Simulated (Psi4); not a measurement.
# Geometry relaxation of SiHF (part 1 of 3)

The run: geometry relaxation of SiHF. Method and program: PBE0/def2-SVPD, RKS (Psi4 1.11).

The geometry comes from this level: PBE0-D4/def2-TZVP.

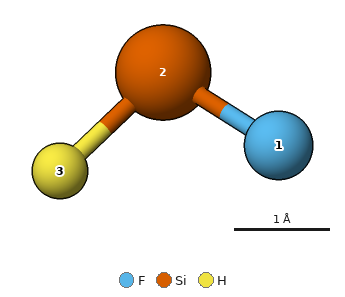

**Figure 1.** The starting structure (ball-and-stick view, seen at a tilt; atoms are numbered from 1 in the order of the input).

## Results in brief

| quantity | value |
| --- | --- |
| outcome | converged |
| total energy | −389.543513 hartree |
| basis functions | 55 |
| HOMO | −7.12 eV |
| LUMO | −2.80 eV |
| dipole moment | 1.28 D |
| hardware | 1 thread of Intel Xeon @ 2.50GHz (Skylake/Cascade Lake), 176 GiB of memory available, shared host |
| wall time | 15 s |
| peak memory | 0.33 GiB |

## The input (input.in)
```
memory 1.6 GB

molecule {
  F     -2.06017942     0.04610932    -1.13818204
  Si     0.35300084     1.18939362     0.32843440
  H      1.68639159    -1.35795719     0.78480326
  units au
  symmetry c1
}

set basis def2-SVPD

e, wfn = opt('pbe0', return_wfn=True)
```

Launched with:
```bash
psi4 input.in input.out -n 1
```

## The program's output
```
Psi4 1.11 release

gradient() will perform analytic gradient computation.

   => Loading Basis Set <=

    Name: DEF2-SVPD
    Role: ORBITAL
    Keyword: BASIS

         ---------------------------------------------------------
                                   SCF
                              RKS Reference
                        1 Threads,   1525 MiB Core
         ---------------------------------------------------------

  ==> Geometry <==

    Molecular point group: c1
    Full point group: Cs

    Geometry (in Bohr), charge = 0, multiplicity = 1:

       Center              X                  Y                   Z               Mass
    ------------   -----------------  -----------------  -----------------  -----------------
         F           -1.733620235051    -0.640122291282     0.000000000000    18.998403162730
         SI           1.088083454591     0.508568279681    -0.000000000000    27.976926534650
         H            2.475415081121    -2.050828238211     0.000000000000     1.007825032230

  Running in c1 symmetry.

  Rotational constants: A =      7.46574  B =      0.55951  C =      0.52051 [cm^-1]
  Rotational constants: A = 223817.27009  B =  16773.80361  C =  15604.34839 [MHz]
  Nuclear repulsion =   48.194575458699951

  Charge       = 0
  Multiplicity = 1
  Electrons    = 24
  Nalpha       = 12
  Nbeta        = 12

  ==> Algorithm <==

  SCF Algorithm Type is DF.
  DIIS enabled.
  MOM disabled.
  Fractional occupation disabled.
  Guess Type is SAD.
  Energy threshold   = 1.00e-08
  Density threshold  = 1.00e-08
  Integral threshold = 1.00e-12

  ==> Primary Basis <==

  Basis Set: DEF2-SVPD
    Blend: DEF2-SVPD
    Number of shells: 23
    Number of basis functions: 55
    Number of Cartesian functions: 59
    Spherical Harmonics?: true
    Max angular momentum: 2

  ==> DFT Potential <==

   => LibXC <=

    Version 7.1.2

   => Composite Functional: PBE0 <=

    PBE0 Hyb-GGA Exchange-Correlation Functional

    Deriv               =              1
    GGA                 =           TRUE
    Meta                =          FALSE

    Exchange Hybrid     =           TRUE
    MP2 Hybrid          =          FALSE

   => Exchange Functionals <=

    0.7500   Perdew, Burke & Ernzerhof

   => Exact (HF) Exchange <=

    0.2500               HF

   => Correlation Functionals <=

    1.0000   Perdew, Burke & Ernzerhof

   => LibXC Density Thresholds  <==

    XC_HYB_GGA_XC_PBEH:  1.00E-15

   => Molecular Quadrature <=

    Radial Scheme          =       TREUTLER
    Pruning Scheme         =           NONE
    Nuclear Scheme         =       TREUTLER

    Blocking Scheme        =         OCTREE
    BS radius alpha        =              1
    Pruning alpha          =              1
    Radial Points          =             75
    Spherical Points       =            302
    Total Points           =          65955
    Total Blocks           =            561
    Max Points             =            254
    Max Functions          =             55
    Weights Tolerance      =       1.00E-15

   => Loading Basis Set <=

    Name: (DEF2-SVPD AUX)
    Role: JKFIT
    Keyword: DF_BASIS_SCF

  ==> Integral Setup <==

  DFHelper Memory: AOs need 0.006 GiB; user supplied 1.019 GiB.
  SCF_SUBTYPE=INCORE selected. In-core MEM_DF algorithm will be used.
  Using in-core AOs.

  ==> MemDFJK: Density-Fitted J/K Matrices <==

    J tasked:                   Yes
    K tasked:                   Yes
    wK tasked:                   No
    Memory [MiB]:              1043
    Algorithm:                 Core
    Schwarz Cutoff:           1E-12
    Mask sparsity (%):       0.0661
    Fitting Condition:        1E-10

   => Auxiliary Basis Set <=

  Basis Set: (DEF2-SVPD AUX)
    Blend: DEF2-UNIVERSAL-JKFIT
    Number of shells: 69
    Number of basis functions: 223
    Number of Cartesian functions: 268
    Spherical Harmonics?: true
    Max angular momentum: 4

  Cached 100.0% of DFT collocation blocks in 0.099 [GiB].

  Minimum eigenvalue in the overlap matrix is 1.1291009458E-03.
  Reciprocal condition number of the overlap matrix is 2.2196892668E-04.
    Using symmetric orthogonalization.

  ==> Pre-Iterations <==

  SCF Guess: Superposition of Atomic Densities via on-the-fly atomic UHF (no occupation information).

   -------------------------
    Irrep   Nso     Nmo
   -------------------------
     A         55      55
   -------------------------
    Total      55      55
   -------------------------

  ==> Iterations <==

                           Total Energy        Delta E     RMS |[F,P]|

   @DF-RKS iter SAD:  -389.10396895110540   -3.89104e+02   0.00000e+00
   @DF-RKS iter   1:  -389.49178975851174   -3.87821e-01   6.89038e-03 ADIIS/DIIS
   @DF-RKS iter   2:  -389.38877272124415    1.03017e-01   1.22892e-02 ADIIS/DIIS
   @DF-RKS iter   3:  -389.54205865142228   -1.53286e-01   4.21638e-04 ADIIS/DIIS
   @DF-RKS iter   4:  -389.54238944042527   -3.30789e-04   9.16655e-05 DIIS
   @DF-RKS iter   5:  -389.54240247191660   -1.30315e-05   1.09841e-05 DIIS
   @DF-RKS iter   6:  -389.54240263182788   -1.59911e-07   1.10074e-06 DIIS
   @DF-RKS iter   7:  -389.54240263370605   -1.87816e-09   3.45607e-07 DIIS
   @DF-RKS iter   8:  -389.54240263388442   -1.78375e-10   7.75230e-08 DIIS
   @DF-RKS iter   9:  -389.54240263389454   -1.01181e-11   1.39220e-08 DIIS
   @DF-RKS iter  10:  -389.54240263389511   -5.68434e-13   1.63898e-09 DIIS
  Energy and wave function converged.

  ==> Post-Iterations <==

   Electrons on quadrature grid:
      Ntotal   =   24.0000017915 ; deviation = 1.791e-06

    Orbital Energies [Eh]
    ---------------------

    Doubly Occupied:

       1A    -66.305951     2A    -24.786575     3A     -5.389635
       4A     -3.730297     5A     -3.726605     6A     -3.720421
       7A     -1.211812     8A     -0.568494     9A     -0.477058
      10A     -0.471636    11A     -0.422639    12A     -0.257218

    Virtual:

      13A     -0.099119    14A      0.000030    15A      0.040347
      16A      0.068041    17A      0.106253    18A      0.131909
      19A      0.143562    20A      0.151623    21A      0.156520
      22A      0.187693    23A      0.221842    24A      0.239745
      25A      0.257962    26A      0.293387    27A      0.301439
      28A      0.372962    29A      0.400322    30A      0.490764
      31A      0.530485    32A      0.531235    33A      0.538952
      34A      0.580377    35A      0.596314    36A      0.649210
      37A      0.660369    38A      0.724333    39A      0.836975
      40A      0.871133    41A      0.888544    42A      0.899722
      43A      1.033191    44A      1.427035    45A      1.447720
      46A      1.708564    47A      1.715336    48A      1.748235
      49A      2.072603    50A      2.107114    51A      3.308503
      52A      3.324181    53A      3.327447    54A      3.350639
      55A      3.523760

    Final Occupation by Irrep:
              A
    DOCC [    12 ]
    NA   [    12 ]
    NB   [    12 ]

  @DF-RKS Final Energy:  -389.54240263389511

   => Energetics <=

    Nuclear Repulsion Energy =             48.1945754586999513
    One-Electron Energy =                -636.4481694215302241
    Two-Electron Energy =                 222.5097944329043855
    DFT Exchange-Correlation Energy =     -23.7986031039692705
    Empirical Dispersion Energy =           0.0000000000000000
    VV10 Nonlocal Energy =                  0.0000000000000000
    Total Energy =                       -389.5424026338951080

Computation Completed

Properties will be evaluated at   0.000000,   0.000000,   0.000000 [a0]

Properties computed using the SCF density matrix

 Multipole Moments:

 ------------------------------------------------------------------------------------
     Multipole            Electronic (a.u.)      Nuclear  (a.u.)        Total (a.u.)
 ------------------------------------------------------------------------------------

 L = 1.  Multiply by 2.5417464519 to convert [e a0] to [Debye]
 Dipole X            :         -1.7079309            2.1060013            0.3980704
 Dipole Y            :          0.7381561           -0.6919729            0.0461832
 Dipole Z            :          0.0000000            0.0000000            0.0000000
 Magnitude           :                                                    0.4007405

 ------------------------------------------------------------------------------------

	total time  =          3 seconds =       0.05 minutes

         ------------------------------------------------------------
                                   SCF GRAD
         ------------------------------------------------------------

  ==> Geometry <==

    Molecular point group: c1
    Full point group: Cs

    Geometry (in Bohr), charge = 0, multiplicity = 1:

       Center              X                  Y                   Z               Mass
    ------------   -----------------  -----------------  -----------------  -----------------
         F           -1.733620235051    -0.640122291282     0.000000000000    18.998403162730
         SI           1.088083454591     0.508568279681    -0.000000000000    27.976926534650
         H            2.475415081121    -2.050828238211     0.000000000000     1.007825032230

  Nuclear repulsion =   48.194575458699951

  ==> Basis Set <==

  Basis Set: DEF2-SVPD
    Blend: DEF2-SVPD
    Number of shells: 23
    Number of basis functions: 55
    Number of Cartesian functions: 59
    Spherical Harmonics?: true
    Max angular momentum: 2

  ==> DFJKGrad: Density-Fitted SCF Gradients <==

    Gradient:                    1
    J tasked:                  Yes
    K tasked:                  Yes
    wK tasked:                  No
    Integrals threads:           1
    Memory [MiB]:             1144
    Schwarz Cutoff:          1E-12
    Fitting Condition:       1E-10

   => Auxiliary Basis Set <=

  Basis Set: (DEF2-SVPD AUX)
    Blend: DEF2-UNIVERSAL-JKFIT
    Number of shells: 69
    Number of basis functions: 223
    Number of Cartesian functions: 268
    Spherical Harmonics?: true
    Max angular momentum: 4

   => Molecular Quadrature <=

    Radial Scheme          =       TREUTLER
    Pruning Scheme         =           NONE
    Nuclear Scheme         =       TREUTLER

    Blocking Scheme        =         OCTREE
    BS radius alpha        =              1
    Pruning alpha          =              1
    Radial Points          =             75
    Spherical Points       =            302
    Total Points           =          65955
    Total Blocks           =            561
    Max Points             =            254
    Max Functions          =             55
    Weights Tolerance      =       1.00E-15

  -Total Gradient:
     Atom            X                  Y                   Z
    ------   -----------------  -----------------  -----------------
       1        0.024983716814     0.010510514849    -0.000000000000
       2       -0.024502738966    -0.012083600638     0.000000000000
       3       -0.000413445531     0.001552732544    -0.000000000000

	total time  =          1 seconds =       0.02 minutes

    			-----------------------------------------

    			 OPTKING 3.0: for geometry optimizations

    			        with contributions from

    			-----------------------------------------

	                            ===> Fragment 1 <==

	 Z (Atomic Numbers)          Masses                          Geom
	       9.000000            18.998403         -1.73362024 -0.64012229  0.00000000
	      14.000000            27.976927          1.08808345  0.50856828 -0.00000000
	       1.000000             1.007825          2.47541508 -2.05082824  0.00000000

	 - Coordinate -           - BOHR/RAD -       - ANG/DEG -
	 R(1,2)           =         3.046556           1.612168
	 R(2,3)           =         2.911220           1.540551
	 B(1,2,3)         =         1.680914          96.309290

	        --- Internal Coordinate Step in ANG or DEG, aJ/ANG or AJ/DEG ---
	-------------------------------------------------------------------------------
	           Coordinate      Previous         Force          Change          New
	           ----------      --------        ------          ------        ------
	               R(1,2)       1.61217        0.22317        0.02920       1.64137
	               R(2,3)       1.54055        0.01298        0.00543       1.54598
	             B(1,2,3)      96.30929       -0.00008       -0.36425      95.94504
	-------------------------------------------------------------------------------

	                                 ==> Convergence Check <==

	Measures of convergence in internal coordinates in au.

	Criteria marked as inactive (o), active & met (*), and active & unmet ( ).

	----------------------------------------------------------------------------------------------~
	   Step    Total Energy     Delta E     Max Force     RMS Force      Max Disp      RMS Disp   ~
	----------------------------------------------------------------------------------------------~
	  Convergence Criteria     1.00e-06 *    3.00e-04 *             o    1.20e-03 *             o~
	----------------------------------------------------------------------------------------------~
	     1    -389.54240263   -3.90e+02      2.71e-02      1.57e-02 o    5.52e-02      3.26e-02 o  ~
	----------------------------------------------------------------------------------------------

Next Geometry in Ang
	Fragment 1 (Ang)

	    F  -0.9333847784  -0.3424558709   0.0000000000
	   Si   0.5870790759   0.2758356381  -0.0000000000
	    H   1.3146355975  -1.0882467188   0.0000000000

    Structure for next step:
    Molecular point group: c1
    Full point group: Cs

    Geometry (in Bohr), charge = 0, multiplicity = 1:

    F           -1.764502075932    -0.651643640622     0.000000000000
    SI           1.108758192353     0.516757977045    -0.000000000000
    H            2.483640758900    -2.060984090100     0.000000000000

gradient() will perform analytic gradient computation.

  ==> Geometry <==
```
